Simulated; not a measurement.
# Fe(100) with 4 thermally displaced layers, 2x2: scattering by thermal displacements, part 2 of 3

How much do lattice vibrations at 80 K scatter the electrons of Fe? Layers with random displacements are laid between perfect leads, and the resistance is followed against their length. The measured value for the pure metal at this temperature is 0.693 µΩ cm (CRC Handbook of Chemistry and Physics, 84th ed., 2003, Electrical Resistivity of Pure Metals).

unnamed code; plane-wave DFT, PBE, PAW files, collinear spin; ballistic transport by layer matching (Landauer), zero bias; PAW set soft_1.

So far: Starting point; With 4 displaced layers.

**2. With 4 displaced layers (continued)**

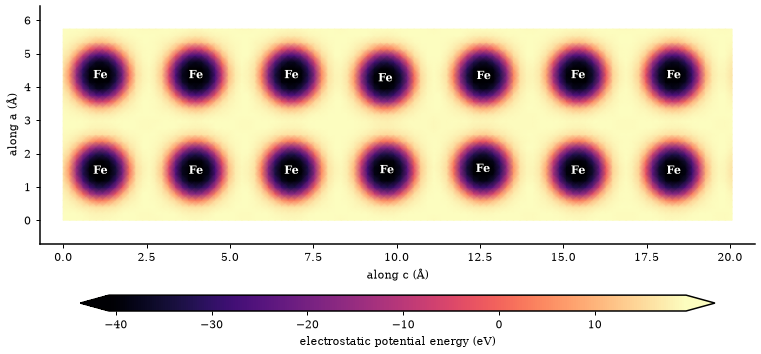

Electrostatic potential energy in the ca plane at fractional y = 0.000, with atoms of Fe within 0.2 Å of it. With pseudopotentials it is smooth inside the atoms' cores, unlike the true potential. The map starts off the cell's origin, so that atoms lie inside it.

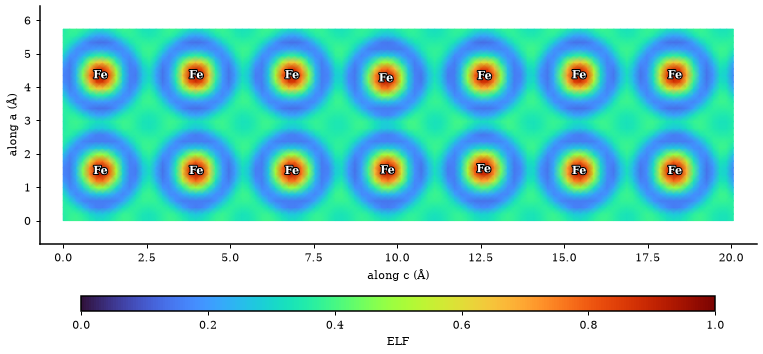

ELF in the ca plane at fractional y = 0.000, with atoms of Fe within 0.2 Å of it. It is the smooth field of the valence electrons, not physical close to the nuclei. The map starts off the cell's origin, so that atoms lie inside it.

Nearest the Fermi level spin up passes 7.47 of 7.97 channels of the lower lead and spin down 3.38 of 3.53.

**3. With 8 displaced layers**

System of this step: Fe(100) with 8 thermally displaced layers, 2x2. The cell holds 72 atoms: 72 Fe. Its edges and angles: a = 5.733 Å, b = 5.733 Å, c = 25.798 Å, α = 90.0°, β = 90.0°, γ = 90.0°. It derives from Fe. Regions: lead, 40 atoms (40 Fe); scattering region, 32 atoms (32 Fe). The structure is stacked along c, and the current runs across the ab planes.

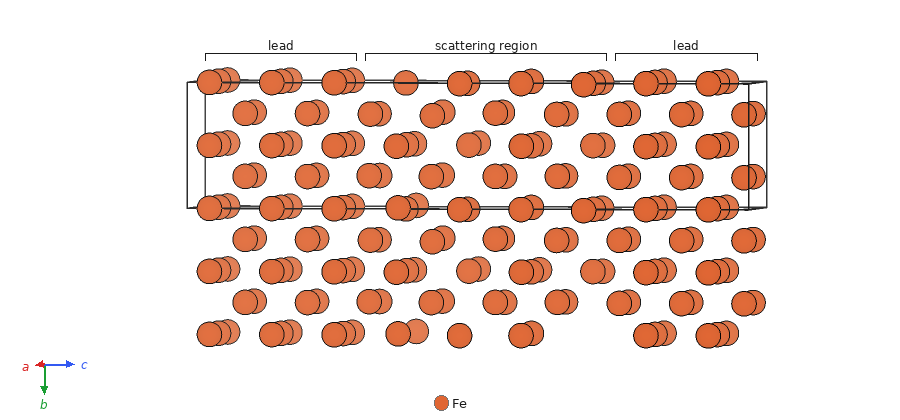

The cell of this step (iron orange). 1×2×1 cells are drawn. Some periodic images of atoms are drawn too.

Input file input.yaml:

```yaml
crystal:
  lattice:
    - [5.733, 0.0, 0.0]
    - [0.0, 5.733, 0.0]
    - [0.0, 0.0, 25.7985]
  atoms:
    - { symbol: Fe, position: [0.0, 0.0, 0.0277777778], spin: 3.0 }
    - { symbol: Fe, position: [0.0, 0.5, 0.0277777778], spin: 3.0 }
    - { symbol: Fe, position: [0.5, 0.0, 0.0277777778], spin: 3.0 }
    - { symbol: Fe, position: [0.5, 0.5, 0.0277777778], spin: 3.0 }
    - { symbol: Fe, position: [0.25, 0.25, 0.0833333333], spin: 3.0 }
    - { symbol: Fe, position: [0.25, 0.75, 0.0833333333], spin: 3.0 }
    - { symbol: Fe, position: [0.75, 0.25, 0.0833333333], spin: 3.0 }
    - { symbol: Fe, position: [0.75, 0.75, 0.0833333333], spin: 3.0 }
    - { symbol: Fe, position: [0.0, 0.0, 0.1388888889], spin: 3.0 }
    - { symbol: Fe, position: [0.0, 0.5, 0.1388888889], spin: 3.0 }
    - { symbol: Fe, position: [0.5, 0.0, 0.1388888889], spin: 3.0 }
    - { symbol: Fe, position: [0.5, 0.5, 0.1388888889], spin: 3.0 }
    - { symbol: Fe, position: [0.25, 0.25, 0.1944444444], spin: 3.0 }
    - { symbol: Fe, position: [0.25, 0.75, 0.1944444444], spin: 3.0 }
    - { symbol: Fe, position: [0.75, 0.25, 0.1944444444], spin: 3.0 }
    - { symbol: Fe, position: [0.75, 0.75, 0.1944444444], spin: 3.0 }
    - { symbol: Fe, position: [0.0, 0.0, 0.25], spin: 3.0 }
    - { symbol: Fe, position: [0.0, 0.5, 0.25], spin: 3.0 }
    - { symbol: Fe, position: [0.5, 0.0, 0.25], spin: 3.0 }
    - { symbol: Fe, position: [0.5, 0.5, 0.25], spin: 3.0 }
    - { symbol: Fe, position: [0.2627545119, 0.2593101587, 0.3061177872], spin: 3.0 }
    - { symbol: Fe, position: [0.241445817, 0.7499684674, 0.3065883234], spin: 3.0 }
    - { symbol: Fe, position: [0.740879161, 0.2527972311, 0.3062318181], spin: 3.0 }
    - { symbol: Fe, position: [0.7549275718, 0.7416171434, 0.3045145636], spin: 3.0 }
    - { symbol: Fe, position: [0.996910296, 0.9917184927, 0.3638474885], spin: 3.0 }
    - { symbol: Fe, position: [0.9964892446, 0.5023289109, 0.3607043242], spin: 3.0 }
    - { symbol: Fe, position: [0.5112100537, 0.0093473768, 0.3621075029], spin: 3.0 }
    - { symbol: Fe, position: [0.4844004501, 0.5003683344, 0.3621866877], spin: 3.0 }
    - { symbol: Fe, position: [0.2571074556, 0.2456255827, 0.419533059], spin: 3.0 }
    - { symbol: Fe, position: [0.2406521278, 0.7453167719, 0.4181376894], spin: 3.0 }
    - { symbol: Fe, position: [0.7503472777, 0.2641757581, 0.4169632455], spin: 3.0 }
    - { symbol: Fe, position: [0.7455173594, 0.7473270731, 0.4149500732], spin: 3.0 }
    - { symbol: Fe, position: [0.9909547783, 0.0044629414, 0.4731365136], spin: 3.0 }
    - { symbol: Fe, position: [0.0091647126, 0.4946578362, 0.4748795298], spin: 3.0 }
    - { symbol: Fe, position: [0.4979654646, 0.0111458817, 0.4715413626], spin: 3.0 }
    - { symbol: Fe, position: [0.4947932122, 0.5017683331, 0.4738449065], spin: 3.0 }
    - { symbol: Fe, position: [0.2511398528, 0.2458548014, 0.5256677679], spin: 3.0 }
    - { symbol: Fe, position: [0.2400780638, 0.753558698, 0.5293347965], spin: 3.0 }
    - { symbol: Fe, position: [0.7488368912, 0.2423941307, 0.5291512496], spin: 3.0 }
    - { symbol: Fe, position: [0.7409355663, 0.7449518986, 0.5287547644], spin: 3.0 }
    - { symbol: Fe, position: [0.9840703281, 0.0027352688, 0.5824182947], spin: 3.0 }
    - { symbol: Fe, position: [0.0007736358, 0.4994640779, 0.5836513001], spin: 3.0 }
    - { symbol: Fe, position: [0.5049143277, 0.9946311896, 0.5855688254], spin: 3.0 }
    - { symbol: Fe, position: [0.5051403156, 0.5059731294, 0.5851658999], spin: 3.0 }
    - { symbol: Fe, position: [0.2555756599, 0.255975579, 0.6390078129], spin: 3.0 }
    - { symbol: Fe, position: [0.2398992829, 0.7490439604, 0.6376782867], spin: 3.0 }
    - { symbol: Fe, position: [0.7399278277, 0.2518296933, 0.6379944456], spin: 3.0 }
    - { symbol: Fe, position: [0.7427095922, 0.7426161677, 0.6393111632], spin: 3.0 }
    - { symbol: Fe, position: [0.0025391858, 0.0093622186, 0.6944225539], spin: 3.0 }
    - { symbol: Fe, position: [0.0073756108, 0.5099272076, 0.6962538876], spin: 3.0 }
    - { symbol: Fe, position: [0.4832550439, 0.0086983558, 0.6949787354], spin: 3.0 }
    - { symbol: Fe, position: [0.5030000511, 0.5026280711, 0.6950465989], spin: 3.0 }
    - { symbol: Fe, position: [0.25, 0.25, 0.75], spin: 3.0 }
    - { symbol: Fe, position: [0.25, 0.75, 0.75], spin: 3.0 }
    - { symbol: Fe, position: [0.75, 0.25, 0.75], spin: 3.0 }
    - { symbol: Fe, position: [0.75, 0.75, 0.75], spin: 3.0 }
    - { symbol: Fe, position: [0.0, 0.0, 0.8055555556], spin: 3.0 }
    - { symbol: Fe, position: [0.0, 0.5, 0.8055555556], spin: 3.0 }
    - { symbol: Fe, position: [0.5, 0.0, 0.8055555556], spin: 3.0 }
    - { symbol: Fe, position: [0.5, 0.5, 0.8055555556], spin: 3.0 }
    - { symbol: Fe, position: [0.25, 0.25, 0.8611111111], spin: 3.0 }
    - { symbol: Fe, position: [0.25, 0.75, 0.8611111111], spin: 3.0 }
    - { symbol: Fe, position: [0.75, 0.25, 0.8611111111], spin: 3.0 }
    - { symbol: Fe, position: [0.75, 0.75, 0.8611111111], spin: 3.0 }
    - { symbol: Fe, position: [0.0, 0.0, 0.9166666667], spin: 3.0 }
    - { symbol: Fe, position: [0.0, 0.5, 0.9166666667], spin: 3.0 }
    - { symbol: Fe, position: [0.5, 0.0, 0.9166666667], spin: 3.0 }
    - { symbol: Fe, position: [0.5, 0.5, 0.9166666667], spin: 3.0 }
    - { symbol: Fe, position: [0.25, 0.25, 0.9722222222], spin: 3.0 }
    - { symbol: Fe, position: [0.25, 0.75, 0.9722222222], spin: 3.0 }
    - { symbol: Fe, position: [0.75, 0.25, 0.9722222222], spin: 3.0 }
    - { symbol: Fe, position: [0.75, 0.75, 0.9722222222], spin: 3.0 }
magnetization:
  spin_polarized: true
kpoints:
  mp_grid: { grid: [4, 4, 1] }
hamiltonian:
  xc: pbe
  pseudopotentials: { kind: paw, paw: { folder: soft_1 } }
scf:
  occupations: { method: fermi_dirac, width: 0.1 }
output:
  transmission: { leads: [[0, 4]], kmesh: [8, 8], e_range: [-0.05, 0.05], de: 0.05 }
  write_potential: true
  write_density: true
  volumetric_format: npy
```

Launch:

```
$ dft run input.yaml --threads 4 --pin off --max-ram 15360MiB --backend cpu --events-out ev --progress --plain --runs-dir out
```

Numbers of over 12 decimals in the logs are rounded to 6 here.

The program printed:

```text
[...]
Crystal: 72 atoms, lattice volume = 847.927 Å³
Basis set: ecut = 420 eV, 16651 PW (Γ)
Bands: 821, of which v1, the nominal top of the filled ones, is band 576 counted from 1 (575 counted from 0)
Symmetry: 1 space group operations
[...]
k-points: 10 of 16 (time reversal used)
[...]
Starting moments: Σ|m| = 216 μB on 72 of 72 sites
[...]
SCF iter   1: F=—  HF=-322596.202328 eV  |F-HF|=—  |Δ(HF+E_count)|=         —  Δρ=1.15e-1 (↑1.15e-1 ↓4.42e-2)  dr2=8.57e1  dr2_m=3.15e1  M=155.706 μB ∫|m|=158.578 μB  β_m=0.30  ethr=3.10e-3  ⟨swp⟩=5.0  Hψ=55532  notcnv=0  defer=582
[...]
SCF iter  17: F=-322594.897527 eV  HF=-322594.897527 eV  |F-HF|=4.58e-8  |Δ(HF+E_count)|=   2.33e-9  Δρ=9.60e-7 (↑8.61e-7 ↓9.60e-7)  dr2=4.62e-8  dr2_m=1.88e-10  M=160.087 μB ∫|m|=169.399 μB  ethr=2.83e-12  ⟨swp⟩=7.6  Hψ=67361  notcnv=0
SCF 1 converged in 17 iterations: F = -322594.897527 eV  dr2 = 4.62e-8
[...]
transmission: 226 of 2244 steps passed
transmission: 452 of 2244 steps passed
[...]
transmission: 2244 of 2244 steps passed
[...]
SCF converged after 17 iterations
Magnetization: 160.0866 μB (656.0433 up, 495.9567 down)
Absolute magnetization: 169.4104 μB (∫|ρ↑−ρ↓|, with the PAW one-centre terms)
[...]
Per-site moments (μB) at R_I (Å): [(2.278999, 1.024016), (2.280126, 1.024016), (2.280188, 1.024016), (2.278886, 1.024016), (2.279295, 1.024016), (2.278470, 1.024016), (2.278776, 1.024016), (2.280106, 1.024016), (2.283177, 1.024016), (2.277065, 1.024016), (2.281060, 1.024016), (2.272773, 1.024016), (2.276451, 1.024016), (2.277721, 1.024016), (2.278691, 1.024016), (2.282786, 1.024016), (2.341224, 1.018971), (2.257230,  [...]
Free energy (F): -322594.897527 eV
[...]
Internal energy: -322592.636982 eV  (E = F + TS)
E sigma→0 (E₀):  -322593.767254 eV
Entropy (-TS):   -2.260545 eV (-31.396 meV/atom)
Fermi energy:    17.621782 eV
[...]
--- Band table (eV; the first three rows and the last of 20) ---
  k-point 0 ↑: bands = [... 572 lower, 16.7046, 16.7121, 16.7143, 16.7156, 16.7184, 16.7197, 16.7208, 16.7245, ... 241 higher]
  k-point 1 ↑: bands = [... 572 lower, 16.6345, 16.6419, 16.6467, 16.6850, 16.6887, 16.6929, 16.6998, 16.7037, ... 241 higher]
  k-point 2 ↑: bands = [... 572 lower, 16.6235, 16.6292, 16.6602, 16.6636, 16.6722, 16.6734, 16.6743, 16.6786, ... 241 higher]
  k-point 9 ↓: bands = [... 572 lower, 19.2141, 19.2163, 19.2186, 19.2227, 19.2267, 19.2296, 19.2332, 19.2395, ... 241 higher]
--- Transmission ---
  basis      : 293 plane waves across, 33 finite elements along
  points     : 34, standing for a mesh of 8 x 8
[...]
channels       : 7.968750e0 up, 3.593750e0 down
[...]
junction   : crystal 0 to crystal 0, 1.43 to 24.37 Å
    transmission   : 7.210932e0 up, 3.227047e0 down
[...]
```

Wall time 41 min (4 threads of Intel Xeon Platinum 8259CL at 2.50GHz (Skylake/Cascade Lake), shared host); peak memory 9.6 GiB; 2.5 h of CPU time.

This step gave:

- free energy: -322594.8975 eV
- energy at zero smearing: -322593.7673 eV
- Fermi energy: 17.62 eV
- magnetization: 160.1 μB
- absolute magnetization: 169.4 μB
- transmission, spin up: 7.211
- transmission, spin down: 3.227
- open channels, spin down: 3.594
- step of the lead's potential: 1.9 meV

Per spin. Transmission, zone mean against energy, zero at the Fermi level:

| energy (eV) | T up | T down |
| --- | --- | --- |
| -0.0500 | 7.08 | 3.35 |
| 0.0000 | 7.21 | 3.23 |
| 0.0500 | 6.84 | 3.12 |

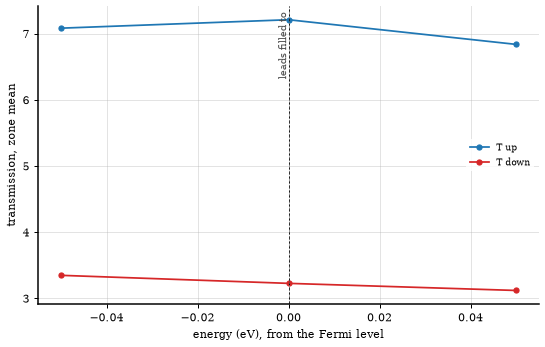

Transmission, zone mean, plotted against energy.

Nearest the Fermi level spin up passes 7.21 of 7.97 channels of the lower lead and spin down 3.23 of 3.59.

(Part 2 of 3 ends here.)

[Logs are printed without paths, hosts, clocks, repeated set-up lines and the standing remarks that a program may print on its own settings, such as how far it seeks lower states.]

[Hosts, paths, dates, database ids (printed as entryN), source tags and the programs' standing remarks are cut or masked in the printed files.]
